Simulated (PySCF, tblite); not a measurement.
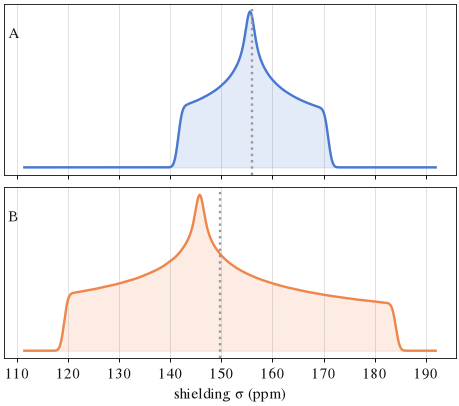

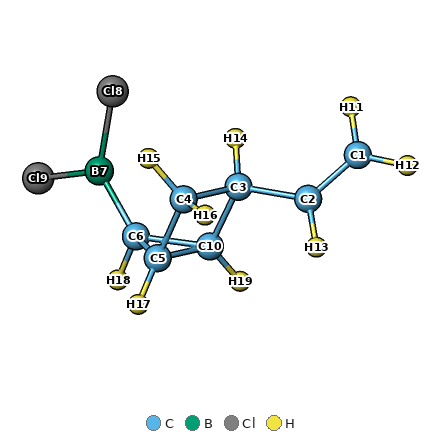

Static powder patterns (¹³C) from GIAO shielding tensors of C₇H₉BCl₂, SMILES C=C[C@@H]1C[C@H]2[C@@H](B(Cl)Cl)[C@H]21, PBE0/pcSseg-1 with PySCF 2.14.0, at a GFN2-xTB geometry (a minimum by its frequencies); absolute shielding, one fixed geometry of the isolated molecule without any motion, no dipolar terms. The dotted line is the isotropic value; skew is 3(σiso − σ22)/span.

**The panels belong to C4 and C10. Which is which?**

panel A: C4, σ11, σ22, σ33 = 142, 156, 171 ppm, isotropic 156, span 29 ppm, skew 0.04; panel B: C10, σ11, σ22, σ33 = 119, 146, 184 ppm, isotropic 150, span 65 ppm, skew 0.18.

Caveats: the tight-binding geometry is rougher than a DFT one and adds to the error; one conformer of a flexible molecule.

Wall-clock with 19 atoms in the input: PBE0/pcSseg-1 NMR shielding in PySCF, 2.8 min, on one thread of Intel Xeon at 2.5 GHz. The hosts were shared with other jobs.
